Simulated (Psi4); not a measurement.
# wB97X-V/6-31G(d) (spherical functions) run of C4H8 (1-butene)

Aim: the vertical singlet–triplet gap of C4H8 (1-butene) at wB97X-V/6-31G* (spherical functions), from 2 runs. 

The results are computed with Psi4 1.11.

1 further run of the same task is left out (set aside as unsound or not needed).

### 1 The system as given

The species is C4H8 (12 atoms), meant as a singlet with charge 0. SMILES: `C=CCC`. Geometry: relaxed at PBE0-D4/def2-TZVP. This is one conformer, not always the lowest.

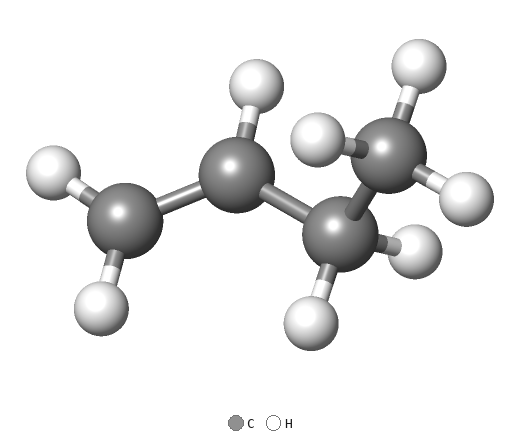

The structure, seen from a chosen angle (carbon grey, hydrogen white).

### 2 The energy at wB97X-V/6-31G(d) (spherical functions)

c4h8.xyz

```xyz
12
C4H8
C     -0.102800     1.905000     0.560800
C      0.327700     0.889700    -0.174300
C     -0.446000    -0.352500    -0.465500
C      0.258200    -1.608200     0.036200
H     -1.092900     1.899200     1.007100
H      0.512900     2.778300     0.742300
H      1.330000     0.935100    -0.599700
H     -1.442300    -0.274800    -0.019600
H     -0.593000    -0.436900    -1.549400
H      1.253200    -1.704600    -0.406500
H      0.380200    -1.579000     1.121300
H     -0.308300    -2.506700    -0.218800
```

c4h8_ase.py

```python
import numpy as np
from ase.calculators.psi4 import Psi4
from ase.io import read

atoms = read('c4h8.xyz')
calc = Psi4(atoms=atoms, method='wb97x-v', basis='6-31G*', memory='1600MB', num_threads=1, charge=0, multiplicity=1, label='psi4-calc')
calc.psi4.set_options({'puream': True, 'e_convergence': 1e-09, 'd_convergence': 1e-08, 'scf_type': 'pk', 'dft_radial_points': 99, 'dft_spherical_points': 590})
atoms.calc = calc

print(f'energy: {atoms.get_potential_energy():.6f} eV')
```

Command:

```bash
$ python c4h8_ase.py
```

psi4-calc.dat:

```text
[...]
  Running in c1 symmetry.
[...]
  Nuclear repulsion =  117.580101092831953
[...]
  Multiplicity = 1
[...]
  Nalpha       = 16
  Nbeta        = 16
[...]
    Number of basis functions: 72
[...]
   @RKS iter   1:  -157.02399370649081   -6.97114e-01   6.87872e-03 DIIS/ADIIS
[...]
   @RKS iter  11:  -157.16531334286626   -5.54223e-12   4.86535e-09 DIIS
[...]
    Orbital Energies [Eh]
    ---------------------
    Doubly Occupied:
       1A    -10.273246     2A    -10.271332     3A    -10.261499
       4A    -10.260948     5A     -0.931237     6A     -0.854131
       7A     -0.747596     8A     -0.667940     9A     -0.580030
      10A     -0.547786    11A     -0.530150    12A     -0.481598
      13A     -0.474143    14A     -0.439707    15A     -0.429731
      16A     -0.348600
[...]
  @RKS Final Energy:  -157.16531334286626
   => Energetics <=
    Nuclear Repulsion Energy =            117.5801010928319528
    One-Electron Energy =                -442.3130325756652610
    Two-Electron Energy =                 184.1373243749056883
    DFT Exchange-Correlation Energy =     -16.6948958857184309
    Empirical Dispersion Energy =           0.0000000000000000
    VV10 Nonlocal Energy =                  0.1251896507797932
    Total Energy =                       -157.1653133428662557
[...]
 Multipole Moments:
 ------------------------------------------------------------------------------------
     Multipole            Electronic (a.u.)      Nuclear  (a.u.)        Total (a.u.)
 ------------------------------------------------------------------------------------
 L = 1.  Multiply by 2.5417464519 to convert [e a0] to [Debye]
 Dipole X            :          0.0312125           -0.0276111            0.0036014
 Dipole Y            :          1.9380386           -2.0526920           -0.1146535
 Dipole Z            :         -0.1848147            0.1302698           -0.0545449
 Magnitude           :                                                    0.1270179
[...]
```

On the terminal:

```text
energy: -4276.686011 eV
```

Wall time 2.3 min (1 thread of AMD EPYC 9R45 (Zen 5), shared host); peak memory 0.96 GiB.

### 3 The triplet, same level

input.inp

```
memory 1.6 GB

molecule molecule1 {
  0 3
  C     -0.19426385     3.59992827     1.05975841
  C      0.61926325     1.68128933    -0.32937926
  C     -0.84281785    -0.66612846    -0.87966751
  C      0.48792729    -3.03905755     0.06840809
  H     -2.06528168     3.58896786     1.90314318
  H      0.96924053     5.25022609     1.40274370
  H      2.51333575     1.76708290    -1.13326876
  H     -2.72555199    -0.51929674    -0.03703863
  H     -1.12060759    -0.82562134    -2.92794166
  H      2.36820478    -3.22122715    -0.76817367
  H      0.71847387    -2.98387755     2.11894990
  H     -0.58260256    -4.73697648    -0.41347208
  units bohr
  symmetry c1
  no_reorient
  no_com
}

set {
  basis                6-31G*
  reference            uks
  puream               true
  e_convergence        1e-09
  d_convergence        1e-08
  scf_type             pk
  dft_radial_points    99
  dft_spherical_points 590
  maxiter              200
}

energy("wb97x-v")
```

Command:

```bash
$ psi4 input.inp input.out -n 1
```

input.out:

```text
[...]
  Running in c1 symmetry.
[...]
  Nuclear repulsion =  117.580101145609092
[...]
  Multiplicity = 3
[...]
  Nalpha       = 17
  Nbeta        = 15
[...]
    Number of basis functions: 72
[...]
   @UKS iter   1:  -156.82443428739836   -4.97554e-01   7.01054e-03 ADIIS/DIIS
[...]
   @UKS iter  16:  -156.99374395992453   -2.13163e-12   4.93875e-09 DIIS
[...]
   @S^2 Observed:                2.005847665E+00
[...]
    Orbital Energies [Eh]
    ---------------------
    Alpha Occupied:
       1A    -10.271151     2A    -10.265009     3A    -10.261086
       4A    -10.260516     5A     -0.948354     6A     -0.870380
       7A     -0.752606     8A     -0.678335     9A     -0.587949
      10A     -0.553008    11A     -0.538070    12A     -0.489523
      13A     -0.479304    14A     -0.442585    15A     -0.430444
      16A     -0.414376    17A     -0.178648
    Alpha Virtual:
      18A      0.201943    19A      0.219668    20A      0.229657
      21A      0.256446    22A      0.277144    23A      0.279807
      24A      0.282752    25A      0.297123    26A      0.335351
[...]
  @UKS Final Energy:  -156.99374395992453
   => Energetics <=
    Nuclear Repulsion Energy =            117.5801011456090919
    One-Electron Energy =                -442.0910446739575264
    Two-Electron Energy =                 184.1225416061529643
    DFT Exchange-Correlation Energy =     -16.7306311333179707
    Empirical Dispersion Energy =           0.0000000000000000
    VV10 Nonlocal Energy =                  0.1252890955889369
    Total Energy =                       -156.9937439599245295
[...]
 Multipole Moments:
 ------------------------------------------------------------------------------------
     Multipole            Electronic (a.u.)      Nuclear  (a.u.)        Total (a.u.)
 ------------------------------------------------------------------------------------
 L = 1.  Multiply by 2.5417464519 to convert [e a0] to [Debye]
 Dipole X            :         -0.4990299            0.4958642           -0.0031657
 Dipole Y            :         -7.8356542            7.7754671           -0.0601871
 Dipole Z            :          0.3082206           -0.3403396           -0.0321191
 Magnitude           :                                                    0.0682945
[...]
```

It took 3.3 min on 1 thread of AMD EPYC 9R45 (Zen 5), shared host; peak memory 0.96 GiB.

### 4 What came out

Level: wB97X-V/6-31G* (spherical functions).

| quantity | value |
| --- | --- |
| singlet: total energy | -157.16531 Eh |
| singlet: dipole moment | 0.32 D |
| singlet: HOMO energy | -9.49 eV |
| singlet: LUMO energy | 3.31 eV |
| singlet: HOMO–LUMO gap | 12.79 eV |
| triplet: total energy | -156.99374 Eh |
| triplet: dipole moment | 0.17 D |
| triplet: HOMO energy (highest over α and β) | -4.86 eV |
| triplet: LUMO energy (lowest over α and β) | -1.32 eV |
| triplet: ⟨S²⟩ | 2.006 |
| vertical energy of the triplet above the singlet | 4.669 eV |

In words: At this shape the triplet lies 4.67 eV (450 kJ/mol) above the singlet.
